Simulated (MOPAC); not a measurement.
**SiN2H5OF (SMILES N[Si](N)(O)F) at PM6-D3H4**

Aim: the adiabatic ionisation energy of SiN2H5OF at PM6-D3H4, from 2 runs. 

Program for the calculation: MOPAC 23.2.5.

6 further runs of the same task are left out: 6 set aside as unsound or not needed.

### 1 Starting point

The species is SiN2H5OF (10 atoms), meant as a singlet with charge 0. As SMILES, `N[Si](N)(O)F`. All atoms were displaced at random from a relaxed shape. The run starts from this shape.

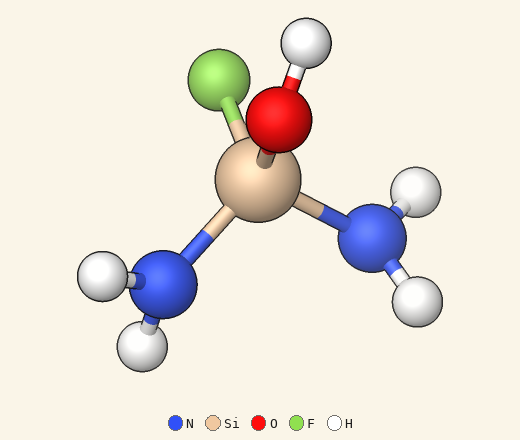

The structure, seen from a chosen angle (nitrogen blue, silicon light orange, oxygen red, fluorine green, hydrogen white).

### 2 A geometry optimisation at PM6-D3H4

Input file calc.mop:

```
PM6-D3H4 GNORM=0.01 DISP BONDS CHARGE=0 CYCLES=300 EF MULLIK AUX(PRECISION=9) THREADS=1
FH5N2OSi
N[Si](N)(O)F
N -0.413527 1 1.496058 1 -0.014769 1
Si 0.075953 1 -0.086312 1 -0.313056 1
N -0.469605 1 -1.061996 1 0.987031 1
O 1.681184 1 0.037509 1 -0.599390 1
F -0.557227 1 -0.816140 1 -1.575041 1
H -1.334298 1 1.742700 1 0.350914 1
H 0.042532 1 2.287450 1 -0.471964 1
H -0.736212 1 -2.021172 1 0.830418 1
H -0.239433 1 -0.891902 1 1.920526 1
H 2.075820 1 -0.662105 1 -1.101484 1
```

Command:

```console
$ mopac calc.mop
```

calc.out:

```text
MOPAC v23.2.5
PM6-D3H4 CALCULATION RESULTS
[...]
 *  GNORM      - EXIT WHEN GRADIENT NORM DROPS BELOW 0.010
[...]
           Empirical Formula: H5 N2 O Si F  =    10 atoms
      MOLECULAR POINT GROUP   :   C1
[...]
 CYCLE:     1 TIME:   0.004 TIME LEFT:  2.00D  GRAD.:    61.791 HEAT: -194.0305
[...]
 CYCLE:    67 TIME:   0.000 TIME LEFT:  2.00D  GRAD.:     0.008 HEAT: -204.0288
[...]
     SCF FIELD WAS ACHIEVED
[...]
                              SUM =       -204.02883 KCAL/MOL = FINAL HEAT OF FORMATION
          TOTAL ENERGY            =      -1268.06671 EV
          ELECTRONIC ENERGY       =      -3591.49068 EV
          CORE-CORE REPULSION     =       2323.42398 EV
          COSMO AREA              =        111.93 SQUARE ANGSTROMS
          COSMO VOLUME            =         97.74 CUBIC ANGSTROMS
          GRADIENT NORM           =          0.00806          =       0.00255 PER ATOM
          IONIZATION POTENTIAL    =          9.706109 EV
          HOMO LUMO ENERGIES (EV) =         -9.706  1.389
          NO. OF FILLED LEVELS    =         16
          MOLECULAR WEIGHT        =         96.1362         POINT GROUP:  C1
[...]
                             CARTESIAN COORDINATES
   1    N       -0.412635320     1.499185442    -0.048439793
   2   Si        0.075668278    -0.109425821    -0.296064918
   3    N       -0.417225412    -1.084255741     1.003561598
   4    O        1.582781358    -0.131754188    -0.669194920
   5    F       -0.601901037    -0.725666436    -1.592324081
   6    H       -1.367250648     1.712542042     0.242587872
   7    H        0.105774655     2.298868642    -0.404310712
   8    H       -0.723067138    -2.049996979     0.888591966
   9    H       -0.262675358    -0.805021652     1.971147657
  10    H        2.444557224    -0.226504668    -0.842248266
           Empirical Formula: H5 N2 O Si F  =    10 atoms
[...]
              NET ATOMIC CHARGES AND DIPOLE CONTRIBUTIONS
  ATOM NO.   TYPE          CHARGE      No. of ELECS.   s-Pop       p-Pop       d-Pop
    1          N          -0.495478        5.4955     1.45793     4.03755
    2         Si           0.354063        3.6459     0.82613     1.21473     1.60508
    3          N          -0.503015        5.5030     1.45627     4.04674
    4          O          -0.432708        6.4327     1.52274     4.90997
    5          F          -0.267230        7.2672     1.93304     5.33419
    6          H           0.248263        0.7517     0.75174
    7          H           0.245371        0.7546     0.75463
    8          H           0.250961        0.7490     0.74904
    9          H           0.248940        0.7511     0.75106
   10          H           0.350833        0.6492     0.64917
 DIPOLE           X         Y         Z       TOTAL
 POINT-CHG.     1.030     1.007     2.443     2.836
 HYBRID         0.143    -0.216    -0.247     0.358
 SUM            1.173     0.791     2.197     2.613
[...]
 * JOB ENDED NORMALLY *
[...]
```

It took 0.16 s on 1 thread of Intel Xeon 6975P-C (Granite Rapids), shared host.

The path in brief:

```
step  energy from the first frame kept (eV)  largest force (eV/Å)
   0                                 0.0000                1.3323
   3                                -0.1509                1.5641
   6                                -0.2760                0.6047
   9                                -0.3681                0.4052
  12                                -0.4213                0.1381
  15                                -0.4296                0.0674
  18                                -0.4319                0.0632
  21                                -0.4329                0.0320
  24                                -0.4333                0.0132
  27                                -0.4334                0.0057
  30                                -0.4334                0.0091
  33                                -0.4334                0.0034
  36                                -0.4334                0.0024
  39                                -0.4335                0.0031
  42                                -0.4335                0.0029
  45                                -0.4335                0.0053
  48                                -0.4335                0.0101
  51                                -0.4335                0.0050
  54                                -0.4335                0.0040
  57                                -0.4336                0.0031
  60                                -0.4336                0.0006
  63                                -0.4336                0.0004
  66                                -0.4336                0.0002
```

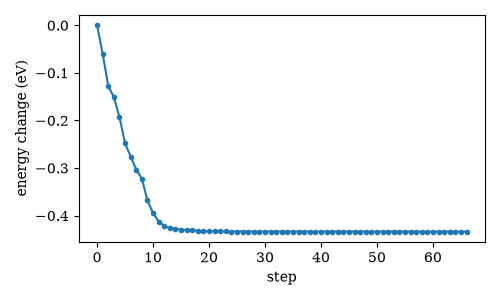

Energy along the run.

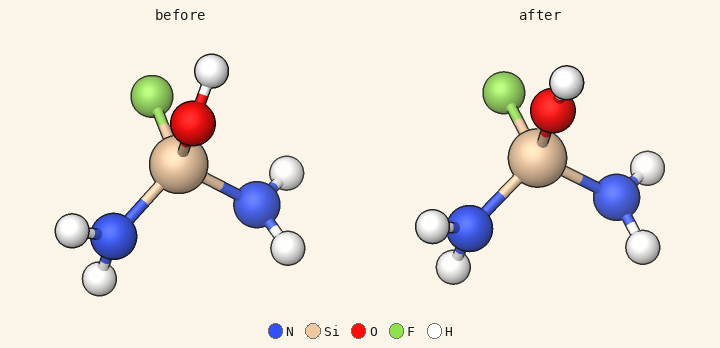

Before and after, at one scale.

After the run. Bond lengths: N1–Si2 1.699 Å, Si2–N3 1.698 Å, Si2–O4 1.553 Å, Si2–F5 1.587 Å, N1–H6 1.021 Å, N1–H7 1.017 Å, N3–H8 1.020 Å, N3–H9 1.019 Å, O4–H10 0.884 Å. Some angles: N1–Si2–N3 110.4°, N1–Si2–O4 109.1°, N1–Si2–F5 111.3°, N3–Si2–O4 117.2°, N3–Si2–F5 106.2°, O4–Si2–F5 102.3°, Si2–N1–H6 120.5°, Si2–N1–H7 123.1°, Si2–N3–H8 123.0°, Si2–N3–H9 121.7°.

### 3 The doublet cation: a geometry optimisation at PM6-D3H4

Input file input.mop:

```
PM6-D3H4 DISP CHARGE=1 CYCLES=300 GNORM=0.05 AUX(PRECISION=9) THREADS=1
FH5N2OSi optimise

N     -0.412635 +1     1.499185 +1    -0.048440 +1
Si     0.075668 +1    -0.109426 +1    -0.296065 +1
N     -0.417225 +1    -1.084256 +1     1.003562 +1
O      1.582781 +1    -0.131754 +1    -0.669195 +1
F     -0.601901 +1    -0.725666 +1    -1.592324 +1
H     -1.367251 +1     1.712542 +1     0.242588 +1
H      0.105775 +1     2.298869 +1    -0.404311 +1
H     -0.723067 +1    -2.049997 +1     0.888592 +1
H     -0.262675 +1    -0.805022 +1     1.971148 +1
H      2.444557 +1    -0.226505 +1    -0.842248 +1
```

Command:

```console
$ mopac input.mop
```

input.out, shortened:

```text
MOPAC v23.2.5
PM6-D3H4 CALCULATION RESULTS
[...]
 *  GNORM      - EXIT WHEN GRADIENT NORM DROPS BELOW 0.050
[...]
           Empirical Formula: H5 N2 O Si F  =    10 atoms
      MOLECULAR POINT GROUP   :   C1
[...]
 CYCLE:     1 TIME:   0.016 TIME LEFT:  2.00D  GRAD.:   189.708 HEAT:  7.088771
[...]
 CYCLE:    57 TIME:   0.000 TIME LEFT:  2.00D  GRAD.:     0.045 HEAT: -12.52694
[...]
     SCF FIELD WAS ACHIEVED
[...]
                              SUM =        -12.52694 KCAL/MOL = FINAL HEAT OF FORMATION
          TOTAL ENERGY            =      -1259.75117 EV
          ELECTRONIC ENERGY       =      -3571.42553 EV
          CORE-CORE REPULSION     =       2311.67437 EV
          COSMO AREA              =        112.62 SQUARE ANGSTROMS
          COSMO VOLUME            =         98.30 CUBIC ANGSTROMS
          GRADIENT NORM           =          0.04497          =       0.01422 PER ATOM
          IONIZATION POTENTIAL    =         15.028001 EV
          ALPHA SOMO LUMO (EV)    =        -15.631 -4.604
          BETA  SOMO LUMO (EV)    =        -15.028 -7.257
          NO. OF ALPHA ELECTRONS  =         16
          NO. OF BETA  ELECTRONS  =         15
          MOLECULAR WEIGHT        =         96.1362         POINT GROUP:  C1
[...]
                             CARTESIAN COORDINATES
[...]
              NET ATOMIC CHARGES AND DIPOLE CONTRIBUTIONS
  ATOM NO.   TYPE          CHARGE      No. of ELECS.   s-Pop       p-Pop       d-Pop
    1          N          -0.441875        5.4419     1.46753     3.97434
    2         Si           0.622925        3.3771     0.76499     1.07727     1.53482
    3          N          -0.065996        5.0660     1.50144     3.56456
    4          O          -0.399844        6.3998     1.54052     4.85932
    5          F          -0.219492        7.2195     1.92608     5.29342
    6          H           0.284143        0.7159     0.71586
    7          H           0.279303        0.7207     0.72070
    8          H           0.275846        0.7242     0.72415
    9          H           0.271825        0.7282     0.72818
   10          H           0.393165        0.6068     0.60684
 DIPOLE           X         Y         Z       TOTAL
 POINT-CHG.     0.456     0.176     5.364     5.387
 HYBRID        -0.143    -0.233     0.033     0.275
 SUM            0.313    -0.056     5.398     5.407
[...]
                    (S**2)  =    0.770330
[...]
 * JOB ENDED NORMALLY *
[...]
```

Run time: 0.16 s. Hardware: 1 thread of Intel Xeon 6975P-C (Granite Rapids), shared host.

Step by step:

| step | energy from the first frame kept (eV) | largest force (eV/Å) |
| --- | --- | --- |
| 0 | 0.0000 | 6.7562 |
| 3 | -0.5564 | 0.7000 |
| 6 | -0.6193 | 0.6040 |
| 9 | -0.7018 | 0.6280 |
| 12 | -0.7472 | 0.5242 |
| 15 | -0.7767 | 0.3432 |
| 18 | -0.7992 | 0.2297 |
| 21 | -0.8035 | 0.0690 |
| 24 | -0.8086 | 0.1404 |
| 27 | -0.8217 | 0.1842 |
| 30 | -0.8337 | 0.1100 |
| 33 | -0.8420 | 0.0879 |
| 36 | -0.8466 | 0.0728 |
| 39 | -0.8495 | 0.0606 |
| 42 | -0.8504 | 0.0221 |
| 45 | -0.8506 | 0.0082 |
| 48 | -0.8506 | 0.0027 |
| 51 | -0.8506 | 0.0023 |
| 54 | -0.8506 | 0.0028 |
| 56 | -0.8506 | 0.0008 |

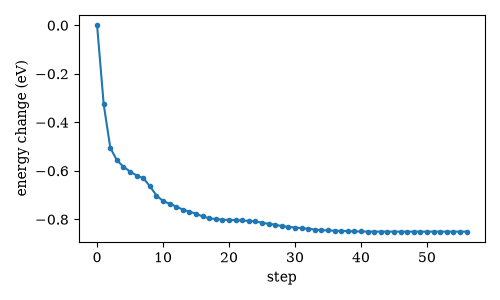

Energy along the run.

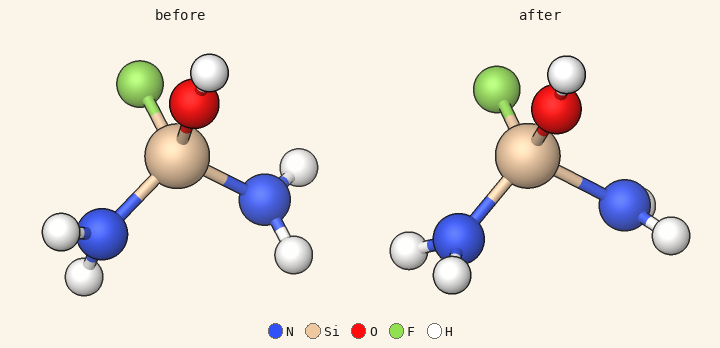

Before and after, at one scale.

After the run. Bond lengths: N1–Si2 1.676 Å, Si2–N3 1.827 Å, Si2–O4 1.521 Å, Si2–F5 1.542 Å, N1–H6 1.036 Å, N1–H7 1.032 Å, N3–H8 1.031 Å, N3–H9 1.028 Å, O4–H10 0.924 Å. Some angles: N1–Si2–N3 103.8°, N1–Si2–O4 117.7°, N1–Si2–F5 112.3°, N3–Si2–O4 106.8°, N3–Si2–F5 105.0°, O4–Si2–F5 110.0°, Si2–N1–H6 122.5°, Si2–N1–H7 124.0°, Si2–N3–H8 122.6°, Si2–N3–H9 122.6°.

### 4 Results

At PM6-D3H4:

```
                                                               quantity            value
                               run 1, PM6-D3H4: total energy at the end     -46.60059 Eh
                                         run 1, PM6-D3H4: dipole moment           2.61 D
                                           run 1, PM6-D3H4: HOMO energy         -9.71 eV
                                           run 1, PM6-D3H4: LUMO energy          1.39 eV
                                         run 1, PM6-D3H4: HOMO–LUMO gap         11.09 eV
                                     run 1, PM6-D3H4: dispersion energy     -3.72 kJ/mol
                                     run 1, PM6-D3H4: heat of formation  -204.0 kcal/mol
                                doublet cation: total energy at the end     -46.29500 Eh
                             doublet cation: HOMO energy (over α and β)        -15.03 eV
                             doublet cation: LUMO energy (over α and β)         -7.26 eV
                                      doublet cation: dispersion energy     -3.81 kJ/mol
                                      doublet cation: heat of formation   -12.5 kcal/mol
                                                   doublet cation: ⟨S²⟩            0.770
adiabatic ionisation energy (to the doublet cation, no zero-point term)         8.304 eV
```

In words: The adiabatic ionisation energy (to the doublet cation, no zero-point term) is 8.30 eV (192 kcal/mol). The optimisation (run 1, PM6-D3H4) took 66 steps and changed the energy by -0.434 eV. Mulliken charges (run 1, PM6-D3H4) run from -0.74 on N3 to +0.80 on Si2. The optimisation (doublet cation) took 56 steps and changed the energy by -0.851 eV.
